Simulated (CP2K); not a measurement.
Formic acid monohydrate has these distinct O atoms: O1 (bonded to C and H, gives 1 H bond), O3 (bonded to C, takes 1 H bond) and O4 (bonded to 2 H, gives 1 H bond, takes 1).

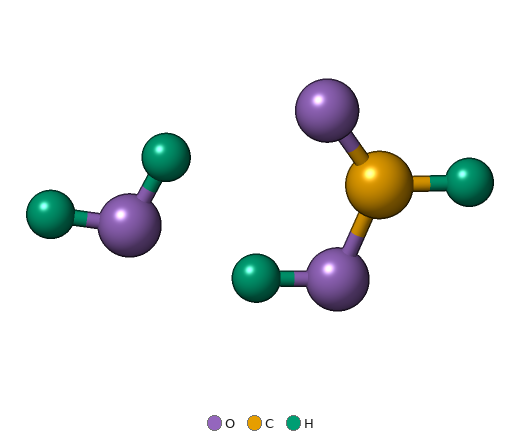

The molecule (oxygen purple, carbon orange, hydrogen teal).

```xyz
8

O     0.1360   -0.6430    1.2321
C     0.1536   -1.4064    0.1335
O     0.0463   -1.0042   -1.0167
O    -0.1288    1.6565   -0.2011
H     0.0189    0.3079    0.9458
H     0.2797   -2.4712    0.3985
H    -0.1375    1.0264   -0.9536
H    -0.3683    2.5340   -0.5385
```

Their partial O K spectra (CP2K XAS_TDP, all-electron GAPW, PBEh(45%), aug-cc-pVDZ, TDA, GW2X-corrected core level, no relativity) are given in random order, each times the number of alike atoms.

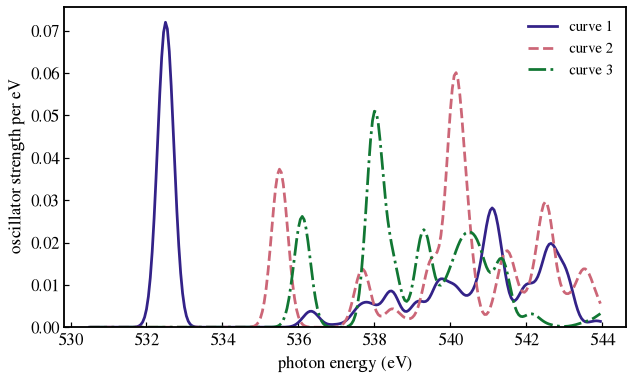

Gaussian full width 0.5 eV, oscillator strength per eV, alike atoms added, rows of zeros left out.

Question: Which curve belongs to which atom?

Curve 1: O3 (bonded to C, takes 1 H bond), leading line at 532.50 eV (f = 0.038 an atom), ionisation energy 538.19 eV, term value 5.69 eV. Curve 2: O1 (bonded to C and H, gives 1 H bond), leading line at 535.51 eV (f = 0.020 an atom), ionisation energy 539.75 eV, term value 4.24 eV. Curve 3: O4 (bonded to 2 H, gives 1 H bond, takes 1), leading line at 536.10 eV (f = 0.014 an atom), ionisation energy 539.53 eV, term value 3.43 eV. The leading line of an atom is its first one with 35 % of the strongest within 2.5 eV of its lowest line over the strength cut. A line lies at the core ionisation energy, which rises as an atom loses charge to its neighbours or to a π system, less the term value, which is large for a low π* or σ* orbital with weight on that atom.

The run (CP2K, core-level spectrum, PBEh(45%), all-electron, CH4O3, 8 atoms, basis aug-cc-pVDZ) took 23 s on 2 threads of Arm Neoverse V1, shared host.

[Banner, clock and machine lines of the logs are left out without a mark of their own.]

[Logs are printed without paths, hosts, clocks, repeated set-up lines and the standing remarks that a program may print on its own settings, such as how far it seeks lower states.]

[Hosts, paths, dates, database ids (printed as entryN), source tags and the programs' standing remarks are cut or masked in the printed files.]
